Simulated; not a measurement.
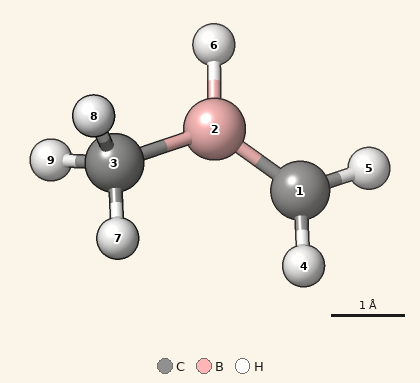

The starting structure (ball-and-stick view, seen at a tilt; atoms are numbered from 1 in the order of the input). Bond lengths as drawn: B–C 1.47 to 1.63 Å, B–H 1.26 Å and C–H 1.11 to 1.12 Å.

# Run report: C₂H₆B (charge −1), nudged elastic band

System: C₂H₆B, charge −1.
Method: RKS revPBE-D4/def2-SVP.

One setting was made poor on purpose. It belongs to a series of runs on one base structure; here: band between the two ends. Figures and captions count atoms from 1; the log counts them from 0 in places.

The input:
```yaml
crystal:
  periodic: [false, false, false]
  atoms:
    - { symbol: C, position_ang: [-0.842705, 0.777787, -1.002146] }
    - { symbol: B, position_ang: [0.159776, 0.581856, 0.050935] }
    - { symbol: C, position_ang: [0.525834, -0.867561, 0.697815] }
    - { symbol: H, position_ang: [-1.436936, -0.054492, -1.445635] }
    - { symbol: H, position_ang: [-1.101101, 1.762121, -1.450713] }
    - { symbol: H, position_ang: [0.807045, 1.548622, 0.523084] }
    - { symbol: H, position_ang: [-0.068428, -1.702187, 0.253622] }
    - { symbol: H, position_ang: [1.604336, -1.140455, 0.569541] }
    - { symbol: H, position_ang: [0.352179, -0.905691, 1.803506] }
total_charge: -1
basis:
  gaussian: { orbitals: def2-SVP }
hamiltonian:
  xc: revpbe
  dispersion: d4
neb:
  order_check: false
  images: 9
  f_tol: 0.5
  max_iterations: 60
  final_atoms:
    - { symbol: C, position_ang: [-0.84293119, 0.77801441, -1.0022962] }
    - { symbol: B, position_ang: [0.1591157, 0.58135082, 0.05101279] }
    - { symbol: C, position_ang: [0.52575516, -0.86793052, 0.69789493] }
    - { symbol: H, position_ang: [-1.10007106, 1.76300182, -1.4499723] }
    - { symbol: H, position_ang: [-1.43700853, -0.05367205, -1.44719011] }
    - { symbol: H, position_ang: [0.80611028, 1.54797303, 0.5234766] }
    - { symbol: H, position_ang: [-0.0686371, -1.70290744, 0.2543201] }
    - { symbol: H, position_ang: [1.60434611, -1.14030677, 0.56896511] }
    - { symbol: H, position_ang: [0.35332063, -0.9055233, 1.8037981] }
  initial_path:
    images:
      - { positions_ang: [[-0.842705, 0.777787, -1.002146], [0.159776, 0.581856, 0.050935], [0.525834, -0.867561, 0.697815], [-1.436936, -0.054492, -1.445635], [-1.101101, 1.762121, -1.450713], [0.807045, 1.548622, 0.523084], [-0.068428, -1.702187, 0.253622], [1.604336, -1.140455, 0.569541], [0.352179, -0.905691, 1.803506]] }
      - { positions_ang: [[-0.84369995, 0.77490931, -0.99370343], [0.1414753, 0.58480721, 0.06667738], [0.5378851, -0.86707291, 0.68587103], [-1.53760417, 0.11464924, -1.32945619], [-0.99188907, 1.58594183, -1.56281611], [0.75027652, 1.54706094, 0.56887118], [-0.02296696, -1.69937608, 0.21433362], [1.6189875, -1.10550315, 0.56966342], [0.34753573, -0.93541639, 1.78056809]] }
      - { positions_ang: [[-0.84469491, 0.77203163, -0.98526086], [0.12317459, 0.58775842, 0.08241977], [0.54993621, -0.86658482, 0.67392706], [-1.63827234, 0.28379047, -1.21327738], [-0.88267714, 1.40976266, -1.67491922], [0.69350804, 1.54549989, 0.61465837], [0.02249409, -1.69656516, 0.17504523], [1.633639, -1.0705513, 0.56978585], [0.34289246, -0.96514178, 1.75763019]] }
      - { positions_ang: [[-0.84568986, 0.76915394, -0.97681829], [0.10487389, 0.59070963, 0.09816215], [0.56198731, -0.86609673, 0.66198308], [-1.73894051, 0.45293171, -1.09709858], [-0.77346521, 1.23358349, -1.78702233], [0.63673956, 1.54393883, 0.66044555], [0.06795513, -1.69375424, 0.13575685], [1.6482905, -1.03559945, 0.56990827], [0.3382492, -0.99486717, 1.73469228]] }
      - { positions_ang: [[-0.84668481, 0.76627625, -0.96837572], [0.08657318, 0.59366084, 0.11390453], [0.57403841, -0.86560864, 0.65003911], [-1.83960869, 0.62207295, -0.98091977], [-0.66425327, 1.05740432, -1.89912544], [0.57997108, 1.54237777, 0.70623274], [0.11341618, -1.69094333, 0.09646847], [1.66294199, -1.0006476, 0.5700307], [0.33360593, -1.02459256, 1.71175438]] }
      - { positions_ang: [[-0.84767976, 0.76339857, -0.95993315], [0.06827248, 0.59661205, 0.12964692], [0.58608952, -0.86512055, 0.63809514], [-1.94027686, 0.79121418, -0.86474096], [-0.55504134, 0.88122515, -2.01122855], [0.5232026, 1.54081671, 0.75201992], [0.15887722, -1.68813241, 0.05718009], [1.67759349, -0.96569575, 0.57015312], [0.32896266, -1.05431795, 1.68881647]] }
      - { positions_ang: [[-0.84673005, 0.76632174, -0.96840576], [0.08644112, 0.59355981, 0.11392009], [0.57402265, -0.86568254, 0.6500551], [-1.7722357, 0.98557171, -0.98178723], [-0.73143478, 0.69424571, -1.89842086], [0.57978413, 1.54224798, 0.70631126], [0.11337436, -1.69108741, 0.09660809], [1.66294402, -1.00061796, 0.56991552], [0.33383425, -1.02455902, 1.7118128]] }
      - { positions_ang: [[-0.84578033, 0.7692449, -0.97687837], [0.10460976, 0.59050756, 0.09819326], [0.56195578, -0.86624454, 0.66201505], [-1.60419454, 1.17992924, -1.0988335], [-0.90782822, 0.50726627, -1.78561317], [0.63636567, 1.54367924, 0.66060259], [0.06787149, -1.69404242, 0.13603609], [1.64829454, -1.03554016, 0.56967792], [0.33870585, -0.99480009, 1.73480912]] }
      - { positions_ang: [[-0.84483062, 0.77216807, -0.98535098], [0.12277841, 0.58745531, 0.08246644], [0.54988891, -0.86680653, 0.67397501], [-1.43615338, 1.37428676, -1.21587977], [-1.08422166, 0.32028683, -1.67280549], [0.69294721, 1.54511051, 0.61489393], [0.02236863, -1.69699743, 0.17546409], [1.63364506, -1.07046236, 0.56944031], [0.34357744, -0.96504116, 1.75780545]] }
      - { positions_ang: [[-0.8438809, 0.77509124, -0.99382359], [0.14094705, 0.58440306, 0.06673961], [0.53782204, -0.86736852, 0.68593497], [-1.26811222, 1.56864429, -1.33292604], [-1.26061509, 0.13330739, -1.5599978], [0.74952874, 1.54654177, 0.56918526], [-0.02313424, -1.69995244, 0.2148921], [1.61899559, -1.10538457, 0.56920271], [0.34844904, -0.93528223, 1.78080177]] }
      - { positions_ang: [[-0.84293119, 0.77801441, -1.0022962], [0.1591157, 0.58135082, 0.05101279], [0.52575516, -0.86793052, 0.69789493], [-1.10007106, 1.76300182, -1.4499723], [-1.43700853, -0.05367205, -1.44719011], [0.80611028, 1.54797303, 0.5234766], [-0.0686371, -1.70290744, 0.2543201], [1.60434611, -1.14030677, 0.56896511], [0.35332063, -0.9055233, 1.8037981]] }
```

Command:
```bash
dft run input.yaml --threads 1 --pin off --max-ram 2048MiB --backend cpu --events-out ev --progress --plain --runs-dir out
```

Output:
```
Engine: dft, x86_64-unknown-linux-gnu
Functional definition: revPBE
  parameter kappa = 1.245
  parameter beta = 0.06672455060314922
  exchange = pbe_x(kappa = kappa, mu = beta*pi^2/3)
  correlation = pbe_c(beta = beta)
818 factors; their error is unknown
mean field evaluation 1: about -2839.4491 eV, gradient 4.4e1 eV
mean field evaluation 2: about -2827.4895 eV, gradient 7.3e1 eV
mean field evaluation 4: about -2844.8536 eV, gradient 5.8e0 eV
mean field evaluation 8: about -2844.9483 eV, gradient 8.0e-2 eV
mean field evaluation 16: about -2844.9219 eV, gradient 4.9e-5 eV
mean field -2844.92186638 eV, -104.5489502322 hartree, gradient 4.9e-5 eV, S^2 0.000000; 0 other end points of the search recorded, 0 dependent functions left out
the calculation of the forces begins
reference -2844.92190467 eV, -104.5489516393 hartree; 12, 12 occupied and 60, 60 virtual orbitals, 818 factors
818 factors; their error is unknown
mean field evaluation 32: about -2844.9219 eV, gradient 4.9e-5 eV
mean field -2844.92191692 eV, -104.5489520894 hartree, gradient 4.9e-5 eV, S^2 0.000000; 0 other end points of the search recorded, 0 dependent functions left out
[... from here on the field's lines of each further geometry are left out, up to the last ...]
NEB iter   1: max|band force component| = 1.631e1 eV/Å  barrier→ = 5.1686 eV  barrier← = 5.1686 eV  Δτ_max = 0.1951 Å  (345 SCF iters)
NEB iter   2: max|band force component| = 2.609e0 eV/Å  barrier→ = 2.4230 eV  barrier← = 2.4230 eV  Δτ_max = 0.1164 Å  (266 SCF iters)
NEB iter   3: max|band force component| = 1.227e0 eV/Å  barrier→ = 2.3470 eV  barrier← = 2.3470 eV  Δτ_max = 0.1834 Å  (273 SCF iters)
NEB iter   4: max|band force component| = 6.494e-1 eV/Å  barrier→ = 2.1758 eV  barrier← = 2.1758 eV  Δτ_max = 0.1974 Å  (261 SCF iters)
NEB iter   5: max|band force component| = 7.066e-1 eV/Å  barrier→ = 2.1522 eV  barrier← = 2.1522 eV  Δτ_max = 0.0726 Å  (270 SCF iters)
the calculation of the forces begins
reference -2844.87767970 eV, -104.5473264017 hartree; 12, 12 occupied and 60, 60 virtual orbitals, 818 factors
818 factors; their error is unknown
mean field evaluation 704: about -2840.4729 eV, gradient 1.0e1 eV
mean field -2842.83261150 eV, -104.4721715316 hartree, gradient 9.7e-6 eV, S^2 0.000000; 2 other end points of the search recorded, 0 dependent functions left out
the calculation of the forces begins
reference -2842.83265249 eV, -104.4721730379 hartree; 12, 12 occupied and 60, 60 virtual orbitals, 818 factors
NEB iter   6: max|band force component| = 3.736e-1 eV/Å  barrier→ = 2.0915 eV  barrier← = 2.0915 eV  CI = image 5  Δτ_max = 0.0000 Å  (522 SCF iters)
```

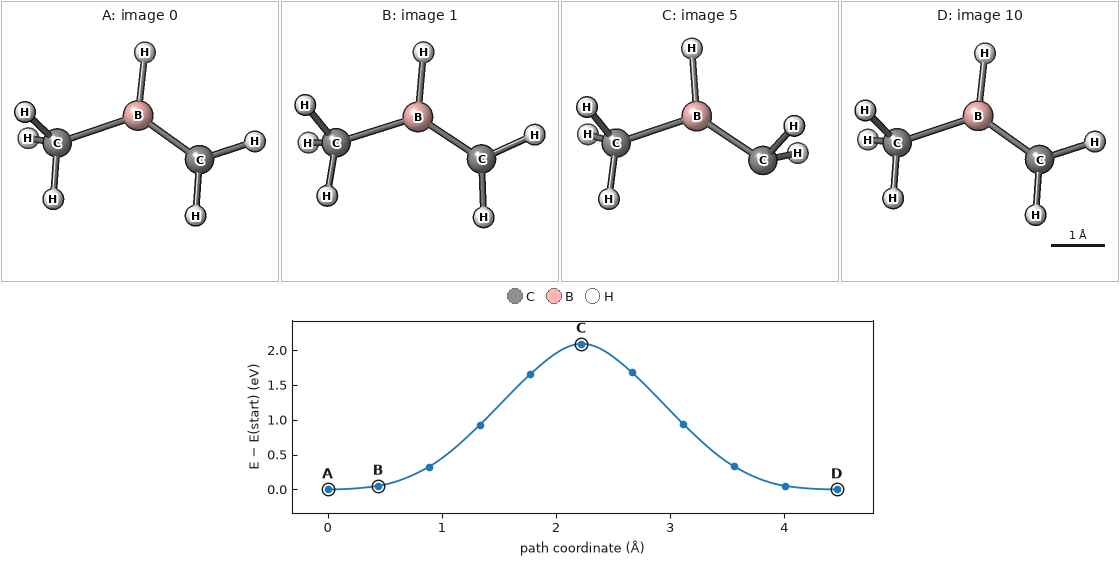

Images of the last band (counted from 0; ball-and-stick, seen at a tilt) above the energy along the path; the line is a cubic interpolation that uses the forces. The highest image is number 5, 2.092 eV above the start and 2.092 eV above the end (the climbing image); start and end have the same energy. The path is 4.46 Å long. The band converged in 6 iterations.

```
Total energy: -2843.34425323 eV, -104.4909740182 hartree
Atom 0 at    -1.020232     0.452432    -1.196679 Å, force     0.299719    -0.251075     0.298438 eV/Å
Atom 1 at    -0.037906     0.412573    -0.000943 Å, force     0.012826     0.290909     0.038931 eV/Å
Atom 2 at     0.595316    -0.926461     0.660243 Å, force     0.245267    -0.075424     0.217013 eV/Å
Atom 3 at    -1.866642     1.115372    -0.843511 Å, force    -0.142645     0.068331     0.101028 eV/Å
Atom 4 at    -0.551947     1.203980    -1.903051 Å, force     0.114706     0.154566    -0.066740 eV/Å
Atom 5 at     0.493092     1.432473     0.704059 Å, force    -0.242146    -0.359024    -0.351233 eV/Å
Atom 6 at     0.280590    -1.898483     0.191200 Å, force     0.043185     0.298332     0.140329 eV/Å
Atom 7 at     1.723799    -0.843771     0.616871 Å, force    -0.357020    -0.078462    -0.017586 eV/Å
Atom 8 at     0.383929    -0.948116     1.771820 Å, force     0.026108    -0.048153    -0.360179 eV/Å
Dipole moment:     0.469499    -0.289765     0.549549 e Å
this run last wrote the band of iteration 6 to [file]
```

The last band as extended XYZ (Å, eV, eV/Å):
```
9
Properties=species:S:1:pos:R:3:forces:R:3 image=0 energy=-2845.43573
C    -0.8427    0.7778   -1.0021   -0.0006   0.0025  -0.0001
B     0.1598    0.5819    0.0509   -0.0018   0.0015  -0.0017
C     0.5258   -0.8676    0.6978   -0.0002   0.0000   0.0008
H    -1.4369   -0.0545   -1.4456   -0.0004  -0.0015  -0.0006
H    -1.1011    1.7621   -1.4507    0.0025  -0.0010   0.0022
H     0.8070    1.5486    0.5231   -0.0009  -0.0017  -0.0008
H    -0.0684   -1.7022    0.2536   -0.0015  -0.0012  -0.0012
H     1.6043   -1.1405    0.5695    0.0017   0.0006   0.0007
H     0.3522   -0.9057    1.8035    0.0011   0.0007   0.0009
9
Properties=species:S:1:pos:R:3:forces:R:3 image=1 energy=-2845.38426
C    -0.8888    0.7941   -1.0018   -0.0573  -0.0428  -0.0072
B     0.1318    0.5357    0.0221    0.0382   0.0511   0.0126
C     0.5276   -0.8879    0.7174    0.0266   0.0218  -0.0328
H    -1.6478    0.0612   -1.3697    0.1919  -0.0305  -0.0553
H    -0.9910    1.7851   -1.5029   -0.1193  -0.0460   0.1340
H     0.8541    1.4813    0.4207    0.0630   0.0383  -0.0322
H     0.1138   -1.7948    0.2138   -0.0904   0.0404   0.0010
H     1.6409   -1.0011    0.6981   -0.0175  -0.0893   0.0063
H     0.2593   -0.9736    1.8024   -0.0353   0.0571  -0.0263
9
Properties=species:S:1:pos:R:3:forces:R:3 image=2 energy=-2845.11076
C    -0.8901    0.7721   -1.0513   -0.1661   0.1437   0.2244
B     0.0742    0.4950    0.0270    0.1382   0.0693  -0.0086
C     0.5256   -0.9074    0.7366    0.0028   0.0536   0.0098
H    -1.8609    0.2623   -1.2488    0.3398  -0.4606  -0.3532
H    -0.8026    1.7134   -1.6393   -0.2929   0.2146   0.2700
H     0.7958    1.4367    0.4373    0.2879   0.0394  -0.2239
H     0.2067   -1.8489    0.2275   -0.1760   0.0607   0.0378
H     1.6442   -0.9009    0.6813   -0.0553  -0.1520   0.0393
H     0.3072   -1.0225    1.8297   -0.0784   0.0314   0.0044
9
Properties=species:S:1:pos:R:3:forces:R:3 image=3 energy=-2844.51301
C    -0.8782    0.6744   -1.1315   -0.0655   0.5005   0.2738
B     0.0373    0.4641    0.0224    0.2423   0.0356   0.0552
C     0.5345   -0.9190    0.7329   -0.0516   0.0557   0.0816
H    -1.9802    0.5352   -1.0815    0.0701  -1.0000  -0.5217
H    -0.6674    1.5743   -1.7519   -0.2790   0.5353   0.3056
H     0.7065    1.4218    0.5033    0.4921   0.0027  -0.4201
H     0.2439   -1.8712    0.2260   -0.1979   0.0761   0.0985
H     1.6527   -0.8615    0.6482   -0.1507  -0.1445   0.0341
H     0.3508   -1.0181    1.8320   -0.0597  -0.0614   0.0931
9
Properties=species:S:1:pos:R:3:forces:R:3 image=4 energy=-2843.78237
C    -0.9211    0.5407   -1.1926    0.1928   0.4957   0.0110
B     0.0022    0.4366    0.0100    0.2306   0.0783   0.1005
C     0.5554   -0.9244    0.7088    0.0014   0.0024   0.1051
H    -1.9734    0.8378   -0.9335   -0.1980  -0.9472  -0.3003
H    -0.5837    1.4064   -1.8310   -0.1402   0.5207   0.3517
H     0.6042    1.4220    0.5873    0.3656  -0.1111  -0.5244
H     0.2619   -1.8857    0.2150   -0.1318   0.1638   0.1502
H     1.6781   -0.8484    0.6244   -0.3117  -0.0981  -0.0056
H     0.3763   -0.9849    1.8115   -0.0087  -0.1045   0.1118
9
Properties=species:S:1:pos:R:3:forces:R:3 image=5 energy=-2843.34421
C    -1.0202    0.4524   -1.1967    0.2997  -0.2511   0.2984
B    -0.0379    0.4126   -0.0009    0.0128   0.2909   0.0389
C     0.5953   -0.9265    0.6602    0.2453  -0.0754   0.2170
H    -1.8666    1.1154   -0.8435   -0.1426   0.0683   0.1010
H    -0.5519    1.2040   -1.9031    0.1147   0.1546  -0.0667
H     0.4931    1.4325    0.7041   -0.2421  -0.3590  -0.3512
H     0.2806   -1.8985    0.1912    0.0432   0.2983   0.1403
H     1.7238   -0.8438    0.6169   -0.3570  -0.0785  -0.0176
H     0.3839   -0.9481    1.7718    0.0261  -0.0482  -0.3602
9
Properties=species:S:1:pos:R:3:forces:R:3 image=6 energy=-2843.75355
C    -1.0512    0.5308   -1.0864   -0.0424   0.4969   0.1796
B    -0.0122    0.4381    0.0215    0.0719   0.0445   0.2266
C     0.6292   -0.9213    0.6453    0.1227   0.0174  -0.0026
H    -1.7608    1.3747   -0.8448    0.3724   0.5083  -0.0624
H    -0.6149    0.8730   -2.0669   -0.2464  -0.9358  -0.2264
H     0.4519    1.4204    0.7192   -0.5890  -0.1160   0.2801
H     0.2130   -1.8840    0.2543    0.1414   0.1631  -0.0882
H     1.7465   -0.9443    0.6084    0.1433  -0.1102   0.0189
H     0.3985   -0.8875    1.7494    0.0262  -0.0682  -0.3256
9
Properties=species:S:1:pos:R:3:forces:R:3 image=7 energy=-2844.49048
C    -1.0030    0.6707   -1.0267    0.3243   0.4788   0.0078
B     0.0244    0.4666    0.0326    0.0324   0.0364   0.2392
C     0.6302   -0.9195    0.6482    0.0921   0.0584  -0.0439
H    -1.6151    1.5946   -0.9297    0.3426   0.5366  -0.2399
H    -0.7978    0.5027   -2.1059   -0.5620  -0.9965  -0.0121
H     0.4617    1.4323    0.7221   -0.5014   0.0275   0.4352
H     0.1269   -1.8645    0.3289    0.1237   0.0705  -0.1811
H     1.7385   -1.0536    0.5796    0.1065  -0.0761  -0.0383
H     0.4342   -0.8294    1.7508    0.0418  -0.1357  -0.1670
9
Properties=species:S:1:pos:R:3:forces:R:3 image=8 energy=-2845.10511
C    -0.9086    0.7708   -1.0371    0.3244   0.0785  -0.0829
B     0.0622    0.4996    0.0382   -0.0194   0.0803   0.1285
C     0.6071   -0.9115    0.6619    0.0183   0.0620  -0.0096
H    -1.4182    1.7568   -1.0882    0.2879   0.2214  -0.2829
H    -1.0543    0.1904   -1.9743   -0.4545  -0.4344   0.2829
H     0.5013    1.4646    0.7108   -0.2581   0.0861   0.2631
H     0.0343   -1.8296    0.3860    0.0558   0.0374  -0.1777
H     1.6964   -1.1403    0.5335    0.0178   0.0192  -0.0759
H     0.4800   -0.8008    1.7693    0.0277  -0.1503  -0.0455
9
Properties=species:S:1:pos:R:3:forces:R:3 image=9 energy=-2845.38559
C    -0.8422    0.7862   -1.0470    0.0010  -0.0602   0.0029
B     0.0911    0.5423    0.0599    0.0241   0.0431   0.0326
C     0.5628   -0.8910    0.6842   -0.0199   0.0327   0.0168
H    -1.1949    1.8095   -1.3086    0.1128  -0.0399  -0.1286
H    -1.2853    0.0070   -1.7116   -0.0772  -0.0139   0.1570
H     0.5918    1.5193    0.6676   -0.0271   0.0526   0.0559
H    -0.0531   -1.7701    0.3761    0.0036   0.0227  -0.0970
H     1.6308   -1.1621    0.4792   -0.0105   0.0493  -0.0380
H     0.4989   -0.8410    1.8003   -0.0068  -0.0864  -0.0016
9
Properties=species:S:1:pos:R:3:forces:R:3 image=10 energy=-2845.43573
C    -0.8429    0.7780   -1.0023    0.0007  -0.0003   0.0002
B     0.1591    0.5814    0.0510   -0.0007  -0.0001  -0.0009
C     0.5258   -0.8679    0.6979   -0.0002  -0.0001  -0.0007
H    -1.1001    1.7630   -1.4500    0.0001  -0.0003   0.0000
H    -1.4370   -0.0537   -1.4472   -0.0003   0.0002   0.0003
H     0.8061    1.5480    0.5235    0.0003   0.0006   0.0005
H    -0.0686   -1.7029    0.2543    0.0004   0.0003   0.0008
H     1.6043   -1.1403    0.5690    0.0004   0.0000  -0.0004
H     0.3533   -0.9055    1.8038   -0.0007  -0.0004   0.0002
```

Summary:

```tsv
quantity	value
outcome	converged
highest image above the start	2.091 eV
highest image above the end	2.091 eV
hardware	1 thread of AMD EPYC (Zen 5), 176 GiB of memory available, shared host
wall time	49 s
peak memory	0.14 GiB
```

A deliberately poor setting: loose force. Whether the highest image is a saddle point, and of what order, was not checked.
